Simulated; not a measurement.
AlPH6O: molecular dynamics (part 1 of 3)

The run: molecular dynamics of AlPH6O. Method and program: RKS B3LYP-D4/6-31G*.

It belongs to a series of runs on one base structure; here: dynamics from the highest image of the converged band.

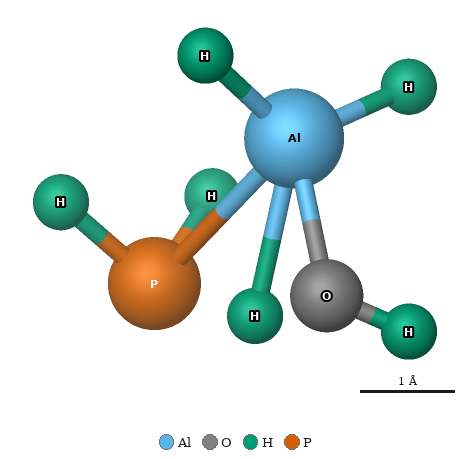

**Figure 1.** The structure as given in the input (ball-and-stick view, seen at a tilt). Sticks mark near contacts. Bond lengths as drawn: Al–H 1.58 to 1.97 Å, Al–O 1.86 Å, Al–P 2.68 Å, H–O 0.97 Å and H–P 1.42 Å.

**Input file**
```yaml
crystal:
  periodic: [false, false, false]
  atoms:
    - { symbol: Al, position_ang: [0.373228, 0.323005, 0.225507] }
    - { symbol: O, position_ang: [-0.264676, -0.236272, 1.880875] }
    - { symbol: H, position_ang: [-1.16968, -0.588592, 1.923713] }
    - { symbol: H, position_ang: [1.916561, 0.057781, 0.016236] }
    - { symbol: H, position_ang: [-0.730457, 0.196215, -0.907929] }
    - { symbol: P, position_ang: [0.044682, 2.675895, 1.471854] }
    - { symbol: H, position_ang: [1.426261, 2.752998, 1.153348] }
    - { symbol: H, position_ang: [-0.453145, 2.886998, 0.156151] }
    - { symbol: H, position_ang: [-0.273975, 1.043372, 1.936847] }
basis:
  gaussian: { orbitals: "6-31G*" }
hamiltonian:
  xc: b3lyp
  dispersion: d4
md:
  timestep: 0.5
  n_steps: 200
  ensemble: nve
  temperature: 100.0
  initial_velocities: maxwell_boltzmann
  seed: 11309
```

Command:
```bash
dft run input.yaml --threads 1 --pin off --max-ram 2048MiB --backend cpu --events-out ev --progress --plain --runs-dir out
```

**The program's output**
```
Engine: dft, aarch64-unknown-linux-gnu
Functional definition: B3LYP
  parameter a0 = 0.2
  parameter ax = 0.72
  parameter ac = 0.81
  exchange = (1 - a0 - ax)*slater_x + ax*b88_x + a0*exact_x
  correlation = (1 - ac)*vwn_rpa_c + ac*lyp_c
686 factors; integrals over basis functions are off by at most 7.5e-4 eV
mean field evaluation 1: about -18025.9983 eV, gradient 4.8e1 eV
mean field evaluation 2: about -18017.2952 eV, gradient 8.4e1 eV
mean field evaluation 4: about -18030.0389 eV, gradient 2.3e0 eV
mean field evaluation 8: about -18030.0668 eV, gradient 9.1e-2 eV
mean field evaluation 16: about -18030.0669 eV, gradient 1.8e-5 eV
mean field -18030.06686547 eV, -662.5927360878 hartree, gradient 1.8e-5 eV, S^2 0.000000; 0 other end points of the search recorded, 0 dependent functions left out
the calculation of the forces begins
reference -18030.06713362 eV, -662.5927459420 hartree; 21, 21 occupied and 44, 44 virtual orbitals, 686 factors
md step     0: t =     0.00 fs  T =   100.0 K  F+E_penalty+E_count = -18030.33344055 eV  E_kin = 0.090482 eV  conserved = -18030.24295856 eV  (25 SCF iters)
these checks for a lower state are left out or cut short: starts, cluster_reference, orbital_swaps, neighbouring_geometries, increment
686 factors; integrals over basis functions are off by at most 7.4e-4 eV
mean field -18030.06511890 eV, -662.5926719026 hartree, gradient 1.3e-5 eV, S^2 0.000000; 0 other end points of the search recorded, 0 dependent functions left out
the calculation of the forces begins
reference -18030.06538699 eV, -662.5926817548 hartree; 21, 21 occupied and 44, 44 virtual orbitals, 686 factors
md step     1: t =     0.50 fs  T =    98.3 K  F+E_penalty+E_count = -18030.33185742 eV  E_kin = 0.088923 eV  conserved = -18030.24293399 eV  (23 SCF iters)
[... from here on the SCF iterations and repeated set-up lines of each step are left out, up to the last step ...]
md step     2: t =     1.00 fs  T =    93.6 K  F+E_penalty+E_count = -18030.32752130 eV  E_kin = 0.084651 eV  conserved = -18030.24287077 eV  (22 SCF iters)
md step     3: t =     1.50 fs  T =    86.9 K  F+E_penalty+E_count = -18030.32142149 eV  E_kin = 0.078627 eV  conserved = -18030.24279454 eV  (23 SCF iters)
md step     4: t =     2.00 fs  T =    79.6 K  F+E_penalty+E_count = -18030.31475637 eV  E_kin = 0.072024 eV  conserved = -18030.24273199 eV  (23 SCF iters)
md step     5: t =     2.50 fs  T =    72.7 K  F+E_penalty+E_count = -18030.30851701 eV  E_kin = 0.065817 eV  conserved = -18030.24270018 eV  (23 SCF iters)
md step     6: t =     3.00 fs  T =    66.9 K  F+E_penalty+E_count = -18030.30320418 eV  E_kin = 0.060499 eV  conserved = -18030.24270486 eV  (22 SCF iters)
md step     7: t =     3.50 fs  T =    61.9 K  F+E_penalty+E_count = -18030.29874686 eV  E_kin = 0.056010 eV  conserved = -18030.24273673 eV  (23 SCF iters)
md step     8: t =     4.00 fs  T =    57.3 K  F+E_penalty+E_count = -18030.29464957 eV  E_kin = 0.051874 eV  conserved = -18030.24277540 eV  (22 SCF iters)
md step     9: t =     4.50 fs  T =    52.5 K  F+E_penalty+E_count = -18030.29031816 eV  E_kin = 0.047522 eV  conserved = -18030.24279589 eV  (23 SCF iters)
md step    10: t =     5.00 fs  T =    47.2 K  F+E_penalty+E_count = -18030.28545217 eV  E_kin = 0.042673 eV  conserved = -18030.24277911 eV  (23 SCF iters)
md step    11: t =     5.50 fs  T =    41.6 K  F+E_penalty+E_count = -18030.28033028 eV  E_kin = 0.037606 eV  conserved = -18030.24272419 eV  (22 SCF iters)
md step    12: t =     6.00 fs  T =    36.6 K  F+E_penalty+E_count = -18030.27581065 eV  E_kin = 0.033157 eV  conserved = -18030.24265409 eV  (22 SCF iters)
md step    13: t =     6.50 fs  T =    33.6 K  F+E_penalty+E_count = -18030.27297983 eV  E_kin = 0.030376 eV  conserved = -18030.24260426 eV  (23 SCF iters)
md step    14: t =     7.00 fs  T =    33.2 K  F+E_penalty+E_count = -18030.27260601 eV  E_kin = 0.030003 eV  conserved = -18030.24260270 eV  (22 SCF iters)
md step    15: t =     7.50 fs  T =    35.4 K  F+E_penalty+E_count = -18030.27471504 eV  E_kin = 0.032065 eV  conserved = -18030.24265040 eV  (22 SCF iters)
md step    16: t =     8.00 fs  T =    39.6 K  F+E_penalty+E_count = -18030.27857522 eV  E_kin = 0.035855 eV  conserved = -18030.24272011 eV  (23 SCF iters)
md step    17: t =     8.50 fs  T =    44.6 K  F+E_penalty+E_count = -18030.28310981 eV  E_kin = 0.040335 eV  conserved = -18030.24277448 eV  (23 SCF iters)
md step    18: t =     9.00 fs  T =    49.4 K  F+E_penalty+E_count = -18030.28747129 eV  E_kin = 0.044684 eV  conserved = -18030.24278703 eV  (24 SCF iters)
md step    19: t =     9.50 fs  T =    53.8 K  F+E_penalty+E_count = -18030.29144635 eV  E_kin = 0.048691 eV  conserved = -18030.24275576 eV  (24 SCF iters)
md step    20: t =    10.00 fs  T =    58.4 K  F+E_penalty+E_count = -18030.29550275 eV  E_kin = 0.052804 eV  conserved = -18030.24269851 eV  (24 SCF iters)
md step    21: t =    10.50 fs  T =    64.0 K  F+E_penalty+E_count = -18030.30052253 eV  E_kin = 0.057881 eV  conserved = -18030.24264177 eV  (24 SCF iters)
md step    22: t =    11.00 fs  T =    71.6 K  F+E_penalty+E_count = -18030.30739100 eV  E_kin = 0.064782 eV  conserved = -18030.24260919 eV  (23 SCF iters)
md step    23: t =    11.50 fs  T =    81.8 K  F+E_penalty+E_count = -18030.31662462 eV  E_kin = 0.074011 eV  conserved = -18030.24261385 eV  (24 SCF iters)
md step    24: t =    12.00 fs  T =    94.5 K  F+E_penalty+E_count = -18030.32816470 eV  E_kin = 0.085510 eV  conserved = -18030.24265519 eV  (27 SCF iters)
md step    25: t =    12.50 fs  T =   109.1 K  F+E_penalty+E_count = -18030.34139185 eV  E_kin = 0.098672 eV  conserved = -18030.24271954 eV  (27 SCF iters)
md step    26: t =    13.00 fs  T =   124.4 K  F+E_penalty+E_count = -18030.35535104 eV  E_kin = 0.112567 eV  conserved = -18030.24278432 eV  (26 SCF iters)
md step    27: t =    13.50 fs  T =   139.6 K  F+E_penalty+E_count = -18030.36911127 eV  E_kin = 0.126282 eV  conserved = -18030.24282898 eV  (27 SCF iters)
md step    28: t =    14.00 fs  T =   153.9 K  F+E_penalty+E_count = -18030.38210315 eV  E_kin = 0.139258 eV  conserved = -18030.24284466 eV  (27 SCF iters)
md step    29: t =    14.50 fs  T =   167.3 K  F+E_penalty+E_count = -18030.39424992 eV  E_kin = 0.151403 eV  conserved = -18030.24284678 eV  (26 SCF iters)
md step    30: t =    15.00 fs  T =   180.0 K  F+E_penalty+E_count = -18030.40573625 eV  E_kin = 0.162865 eV  conserved = -18030.24287147 eV  (27 SCF iters)
md step    31: t =    15.50 fs  T =   191.8 K  F+E_penalty+E_count = -18030.41646486 eV  E_kin = 0.173509 eV  conserved = -18030.24295570 eV  (27 SCF iters)
md step    32: t =    16.00 fs  T =   201.6 K  F+E_penalty+E_count = -18030.42550619 eV  E_kin = 0.182397 eV  conserved = -18030.24310891 eV  (27 SCF iters)
md step    33: t =    16.50 fs  T =   207.4 K  F+E_penalty+E_count = -18030.43097724 eV  E_kin = 0.187685 eV  conserved = -18030.24329261 eV  (27 SCF iters)
md step    34: t =    17.00 fs  T =   206.9 K  F+E_penalty+E_count = -18030.43063078 eV  E_kin = 0.187203 eV  conserved = -18030.24342794 eV  (27 SCF iters)
md step    35: t =    17.50 fs  T =   198.5 K  F+E_penalty+E_count = -18030.42303268 eV  E_kin = 0.179604 eV  conserved = -18030.24342889 eV  (26 SCF iters)
md step    36: t =    18.00 fs  T =   183.0 K  F+E_penalty+E_count = -18030.40882882 eV  E_kin = 0.165586 eV  conserved = -18030.24324273 eV  (26 SCF iters)
md step    37: t =    18.50 fs  T =   164.2 K  F+E_penalty+E_count = -18030.39146912 eV  E_kin = 0.148582 eV  conserved = -18030.24288743 eV  (27 SCF iters)
md step    38: t =    19.00 fs  T =   148.5 K  F+E_penalty+E_count = -18030.37686021 eV  E_kin = 0.134398 eV  conserved = -18030.24246264 eV  (27 SCF iters)
md step    39: t =    19.50 fs  T =   143.3 K  F+E_penalty+E_count = -18030.37179693 eV  E_kin = 0.129673 eV  conserved = -18030.24212349 eV  (23 SCF iters)
md step    40: t =    20.00 fs  T =   154.3 K  F+E_penalty+E_count = -18030.38160015 eV  E_kin = 0.139586 eV  conserved = -18030.24201368 eV  (26 SCF iters)
md step    41: t =    20.50 fs  T =   183.2 K  F+E_penalty+E_count = -18030.40796359 eV  E_kin = 0.165772 eV  conserved = -18030.24219176 eV  (21 SCF iters)
md step    42: t =    21.00 fs  T =   227.1 K  F+E_penalty+E_count = -18030.44810640 eV  E_kin = 0.205513 eV  conserved = -18030.24259326 eV  (22 SCF iters)
md step    43: t =    21.50 fs  T =   279.2 K  F+E_penalty+E_count = -18030.49573245 eV  E_kin = 0.252663 eV  conserved = -18030.24306908 eV  (27 SCF iters, 3 dispersion substeps)
md step    44: t =    22.00 fs  T =   331.4 K  F+E_penalty+E_count = -18030.54328372 eV  E_kin = 0.299823 eV  conserved = -18030.24346073 eV  (27 SCF iters, 3 dispersion substeps)
md step    45: t =    22.50 fs  T =   376.5 K  F+E_penalty+E_count = -18030.58436872 eV  E_kin = 0.340701 eV  conserved = -18030.24366805 eV  (26 SCF iters, 3 dispersion substeps)
md step    46: t =    23.00 fs  T =   410.8 K  F+E_penalty+E_count = -18030.61534203 eV  E_kin = 0.371665 eV  conserved = -18030.24367700 eV  (27 SCF iters, 3 dispersion substeps)
md step    47: t =    23.50 fs  T =   433.3 K  F+E_penalty+E_count = -18030.63559873 eV  E_kin = 0.392056 eV  conserved = -18030.24354304 eV  (26 SCF iters, 3 dispersion substeps)
md step    48: t =    24.00 fs  T =   445.9 K  F+E_penalty+E_count = -18030.64678476 eV  E_kin = 0.403431 eV  conserved = -18030.24335415 eV  (26 SCF iters, 3 dispersion substeps)
md step    49: t =    24.50 fs  T =   451.3 K  F+E_penalty+E_count = -18030.65150237 eV  E_kin = 0.408319 eV  conserved = -18030.24318345 eV  (27 SCF iters, 3 dispersion substeps)
md step    50: t =    25.00 fs  T =   452.2 K  F+E_penalty+E_count = -18030.65219606 eV  E_kin = 0.409134 eV  conserved = -18030.24306254 eV  (26 SCF iters, 3 dispersion substeps)
md step    51: t =    25.50 fs  T =   450.6 K  F+E_penalty+E_count = -18030.65065692 eV  E_kin = 0.407678 eV  conserved = -18030.24297849 eV  (26 SCF iters, 3 dispersion substeps)
md step    52: t =    26.00 fs  T =   447.9 K  F+E_penalty+E_count = -18030.64818061 eV  E_kin = 0.405282 eV  conserved = -18030.24289844 eV  (27 SCF iters, 3 dispersion substeps)
md step    53: t =    26.50 fs  T =   445.7 K  F+E_penalty+E_count = -18030.64603637 eV  E_kin = 0.403239 eV  conserved = -18030.24279723 eV  (27 SCF iters, 3 dispersion substeps)
md step    54: t =    27.00 fs  T =   445.6 K  F+E_penalty+E_count = -18030.64583112 eV  E_kin = 0.403157 eV  conserved = -18030.24267384 eV  (23 SCF iters, 3 dispersion substeps)
md step    55: t =    27.50 fs  T =   449.8 K  F+E_penalty+E_count = -18030.64952503 eV  E_kin = 0.406977 eV  conserved = -18030.24254841 eV  (22 SCF iters, 3 dispersion substeps)
md step    56: t =    28.00 fs  T =   460.5 K  F+E_penalty+E_count = -18030.65911314 eV  E_kin = 0.416661 eV  conserved = -18030.24245246 eV  (22 SCF iters, 3 dispersion substeps)
md step    57: t =    28.50 fs  T =   479.3 K  F+E_penalty+E_count = -18030.67612743 eV  E_kin = 0.433710 eV  conserved = -18030.24241767 eV  (22 SCF iters, 3 dispersion substeps)
md step    58: t =    29.00 fs  T =   506.9 K  F+E_penalty+E_count = -18030.70114036 eV  E_kin = 0.458673 eV  conserved = -18030.24246744 eV  (27 SCF iters, 3 dispersion substeps)
md step    59: t =    29.50 fs  T =   542.4 K  F+E_penalty+E_count = -18030.73340971 eV  E_kin = 0.490799 eV  conserved = -18030.24261099 eV  (26 SCF iters, 3 dispersion substeps)
md step    60: t =    30.00 fs  T =   583.5 K  F+E_penalty+E_count = -18030.77075713 eV  E_kin = 0.527917 eV  conserved = -18030.24283973 eV  (26 SCF iters, 3 dispersion substeps)
md step    61: t =    30.50 fs  T =   626.2 K  F+E_penalty+E_count = -18030.80973772 eV  E_kin = 0.566613 eV  conserved = -18030.24312501 eV  (25 SCF iters, 3 dispersion substeps)
md step    62: t =    31.00 fs  T =   666.1 K  F+E_penalty+E_count = -18030.84612215 eV  E_kin = 0.602702 eV  conserved = -18030.24341994 eV  (26 SCF iters, 3 dispersion substeps)
md step    63: t =    31.50 fs  T =   698.5 K  F+E_penalty+E_count = -18030.87565480 eV  E_kin = 0.631990 eV  conserved = -18030.24366495 eV  (26 SCF iters, 3 dispersion substeps)
md step    64: t =    32.00 fs  T =   719.7 K  F+E_penalty+E_count = -18030.89498707 eV  E_kin = 0.651190 eV  conserved = -18030.24379669 eV  (26 SCF iters, 3 dispersion substeps)
md step    65: t =    32.50 fs  T =   728.2 K  F+E_penalty+E_count = -18030.90263260 eV  E_kin = 0.658874 eV  conserved = -18030.24375836 eV  (26 SCF iters, 3 dispersion substeps)
md step    66: t =    33.00 fs  T =   725.3 K  F+E_penalty+E_count = -18030.89975826 eV  E_kin = 0.656237 eV  conserved = -18030.24352137 eV  (26 SCF iters, 3 dispersion substeps)
md step    67: t =    33.50 fs  T =   715.5 K  F+E_penalty+E_count = -18030.89052480 eV  E_kin = 0.647416 eV  conserved = -18030.24310880 eV  (26 SCF iters, 3 dispersion substeps)
md step    68: t =    34.00 fs  T =   706.2 K  F+E_penalty+E_count = -18030.88160554 eV  E_kin = 0.638980 eV  conserved = -18030.24262518 eV  (26 SCF iters, 3 dispersion substeps)
md step    69: t =    34.50 fs  T =   705.4 K  F+E_penalty+E_count = -18030.88053232 eV  E_kin = 0.638287 eV  conserved = -18030.24224561 eV  (26 SCF iters, 3 dispersion substeps)
md step    70: t =    35.00 fs  T =   719.4 K  F+E_penalty+E_count = -18030.89306945 eV  E_kin = 0.650927 eV  conserved = -18030.24214291 eV  (26 SCF iters, 3 dispersion substeps)
md step    71: t =    35.50 fs  T =   749.7 K  F+E_penalty+E_count = -18030.92070878 eV  E_kin = 0.678329 eV  conserved = -18030.24237973 eV  (27 SCF iters, 3 dispersion substeps)
md step    72: t =    36.00 fs  T =   792.4 K  F+E_penalty+E_count = -18030.95979936 eV  E_kin = 0.716941 eV  conserved = -18030.24285883 eV  (27 SCF iters, 3 dispersion substeps)
md step    73: t =    36.50 fs  T =   839.5 K  F+E_penalty+E_count = -18031.00298380 eV  E_kin = 0.759600 eV  conserved = -18030.24338375 eV  (27 SCF iters, 3 dispersion substeps)
md step    74: t =    37.00 fs  T =   882.3 K  F+E_penalty+E_count = -18031.04208391 eV  E_kin = 0.798307 eV  conserved = -18030.24377707 eV  (27 SCF iters, 3 dispersion substeps)
md step    75: t =    37.50 fs  T =   913.8 K  F+E_penalty+E_count = -18031.07076912 eV  E_kin = 0.826813 eV  conserved = -18030.24395634 eV  (28 SCF iters, 3 dispersion substeps)
md step    76: t =    38.00 fs  T =   930.5 K  F+E_penalty+E_count = -18031.08586756 eV  E_kin = 0.841931 eV  conserved = -18030.24393623 eV  (27 SCF iters, 3 dispersion substeps)
md step    77: t =    38.50 fs  T =   932.2 K  F+E_penalty+E_count = -18031.08726238 eV  E_kin = 0.843483 eV  conserved = -18030.24377919 eV  (27 SCF iters, 3 dispersion substeps)
md step    78: t =    39.00 fs  T =   921.2 K  F+E_penalty+E_count = -18031.07703981 eV  E_kin = 0.833491 eV  conserved = -18030.24354852 eV  (28 SCF iters, 3 dispersion substeps)
md step    79: t =    39.50 fs  T =   901.1 K  F+E_penalty+E_count = -18031.05857963 eV  E_kin = 0.815296 eV  conserved = -18030.24328343 eV  (27 SCF iters, 3 dispersion substeps)
md step    80: t =    40.00 fs  T =   876.3 K  F+E_penalty+E_count = -18031.03594019 eV  E_kin = 0.792935 eV  conserved = -18030.24300487 eV  (26 SCF iters, 3 dispersion substeps)
md step    81: t =    40.50 fs  T =   851.8 K  F+E_penalty+E_count = -18031.01348691 eV  E_kin = 0.770754 eV  conserved = -18030.24273312 eV  (27 SCF iters, 3 dispersion substeps)
md step    82: t =    41.00 fs  T =   832.2 K  F+E_penalty+E_count = -18030.99551681 eV  E_kin = 0.753015 eV  conserved = -18030.24250228 eV  (22 SCF iters, 3 dispersion substeps)
md step    83: t =    41.50 fs  T =   821.5 K  F+E_penalty+E_count = -18030.98568677 eV  E_kin = 0.743331 eV  conserved = -18030.24235554 eV  (22 SCF iters, 3 dispersion substeps)
md step    84: t =    42.00 fs  T =   822.3 K  F+E_penalty+E_count = -18030.98632055 eV  E_kin = 0.743995 eV  conserved = -18030.24232520 eV  (22 SCF iters, 3 dispersion substeps)
md step    85: t =    42.50 fs  T =   835.0 K  F+E_penalty+E_count = -18030.99790557 eV  E_kin = 0.755494 eV  conserved = -18030.24241196 eV  (22 SCF iters, 3 dispersion substeps)
md step    86: t =    43.00 fs  T =   858.2 K  F+E_penalty+E_count = -18031.01907676 eV  E_kin = 0.776492 eV  conserved = -18030.24258515 eV  (22 SCF iters, 3 dispersion substeps)
md step    87: t =    43.50 fs  T =   888.9 K  F+E_penalty+E_count = -18031.04708516 eV  E_kin = 0.804281 eV  conserved = -18030.24280411 eV  (28 SCF iters, 3 dispersion substeps)
md step    88: t =    44.00 fs  T =   923.3 K  F+E_penalty+E_count = -18031.07844219 eV  E_kin = 0.835402 eV  conserved = -18030.24304029 eV  (28 SCF iters, 3 dispersion substeps)
md step    89: t =    44.50 fs  T =   957.2 K  F+E_penalty+E_count = -18031.10940092 eV  E_kin = 0.866117 eV  conserved = -18030.24328367 eV  (27 SCF iters, 3 dispersion substeps)
md step    90: t =    45.00 fs  T =   986.5 K  F+E_penalty+E_count = -18031.13617113 eV  E_kin = 0.892642 eV  conserved = -18030.24352927 eV  (27 SCF iters, 3 dispersion substeps)
md step    91: t =    45.50 fs  T =  1007.2 K  F+E_penalty+E_count = -18031.15506365 eV  E_kin = 0.911303 eV  conserved = -18030.24376082 eV  (26 SCF iters, 3 dispersion substeps)
md step    92: t =    46.00 fs  T =  1015.6 K  F+E_penalty+E_count = -18031.16284842 eV  E_kin = 0.918937 eV  conserved = -18030.24391139 eV  (28 SCF iters, 3 dispersion substeps)
md step    93: t =    46.50 fs  T =  1009.8 K  F+E_penalty+E_count = -18031.15762949 eV  E_kin = 0.913724 eV  conserved = -18030.24390576 eV  (27 SCF iters, 3 dispersion substeps)
md step    94: t =    47.00 fs  T =   990.6 K  F+E_penalty+E_count = -18031.14000347 eV  E_kin = 0.896331 eV  conserved = -18030.24367234 eV  (28 SCF iters, 3 dispersion substeps)
md step    95: t =    47.50 fs  T =   962.4 K  F+E_penalty+E_count = -18031.11403832 eV  E_kin = 0.870829 eV  conserved = -18030.24320926 eV  (27 SCF iters, 3 dispersion substeps)
md step    96: t =    48.00 fs  T =   933.4 K  F+E_penalty+E_count = -18031.08717533 eV  E_kin = 0.844544 eV  conserved = -18030.24263131 eV  (27 SCF iters, 3 dispersion substeps)
md step    97: t =    48.50 fs  T =   913.2 K  F+E_penalty+E_count = -18031.06841961 eV  E_kin = 0.826268 eV  conserved = -18030.24215180 eV  (27 SCF iters, 3 dispersion substeps)
md step    98: t =    49.00 fs  T =   909.7 K  F+E_penalty+E_count = -18031.06513149 eV  E_kin = 0.823150 eV  conserved = -18030.24198115 eV  (22 SCF iters, 3 dispersion substeps)
md step    99: t =    49.50 fs  T =   925.8 K  F+E_penalty+E_count = -18031.07991024 eV  E_kin = 0.837715 eV  conserved = -18030.24219513 eV  (22 SCF iters, 3 dispersion substeps)
md step   100: t =    50.00 fs  T =   957.9 K  F+E_penalty+E_count = -18031.10940904 eV  E_kin = 0.866704 eV  conserved = -18030.24270514 eV  (27 SCF iters, 3 dispersion substeps)
md step   101: t =    50.50 fs  T =   997.3 K  F+E_penalty+E_count = -18031.14570596 eV  E_kin = 0.902406 eV  conserved = -18030.24329977 eV  (25 SCF iters, 3 dispersion substeps)
md step   102: t =    51.00 fs  T =  1034.0 K  F+E_penalty+E_count = -18031.17938323 eV  E_kin = 0.935605 eV  conserved = -18030.24377873 eV  (27 SCF iters, 3 dispersion substeps)
md step   103: t =    51.50 fs  T =  1059.4 K  F+E_penalty+E_count = -18031.20258750 eV  E_kin = 0.958562 eV  conserved = -18030.24402515 eV  (27 SCF iters, 3 dispersion substeps)
md step   104: t =    52.00 fs  T =  1068.6 K  F+E_penalty+E_count = -18031.21092605 eV  E_kin = 0.966907 eV  conserved = -18030.24401865 eV  (27 SCF iters, 3 dispersion substeps)
md step   105: t =    52.50 fs  T =  1061.1 K  F+E_penalty+E_count = -18031.20392209 eV  E_kin = 0.960113 eV  conserved = -18030.24380933 eV  (27 SCF iters, 3 dispersion substeps)
```

Cost: the B3LYP-D4/6-31G* dynamics run behind this (9 atoms in its input) took 7.5 min on one thread of Arm Neoverse V2, with a peak memory of 0.12 GiB. The host was shared, and the program was a development build.
